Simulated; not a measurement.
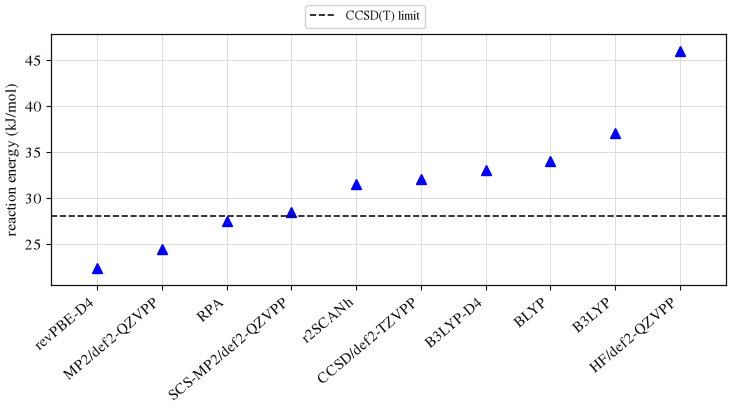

Electronic reaction energy of BN₂H₅O (NB(N)O) + H₂Se ([SeH2]) → BNH₄SeO (NB(O)[SeH]) + NH₃ (N) (SMILES in brackets) at several levels (functionals in def2-TZVPP unless a basis is named), isolated molecules at PBE0-D4 triple-zeta geometries, minima by their frequencies, no zero-point or thermal terms. The line is frozen-core CCSD(T) at the basis limit (MP2 extrapolated from triple and quadruple zeta, plus CCSD(T) less MP2 in a smaller set). RPA holds a correlation term that converges slowly with the basis, so part of the distance to the limit is basis error. No dispersion term is added to r2SCANh, BLYP and B3LYP. The distance of MP2/def2-QZVPP, SCS-MP2/def2-QZVPP and CCSD/def2-TZVPP to the limit includes basis error.

### What range do the values span, the line included?

From 22.4 kJ/mol (revPBE-D4) to 45.9 kJ/mol (HF/def2-QZVPP).

### Give the values.

| level | kJ/mol | less CCSD(T) limit |
| --- | --- | --- |
| revPBE-D4 | 22.4 | −5.6 |
| MP2/def2-QZVPP | 24.4 | −3.6 |
| RPA | 27.4 | −0.6 |
| SCS-MP2/def2-QZVPP | 28.5 | 0.5 |
| r2SCANh | 31.5 | 3.5 |
| CCSD/def2-TZVPP | 32.0 | 4.0 |
| B3LYP-D4 | 33.0 | 5.0 |
| BLYP | 34.0 | 6.0 |
| B3LYP | 37.0 | 9.0 |
| HF/def2-QZVPP | 45.9 | 17.9 |
| CCSD(T) limit | 28.0 | 0.0 |

Note: no scalar relativity up to krypton; outer-core shells are correlated without core-valence functions, which makes the correlated values less sure.
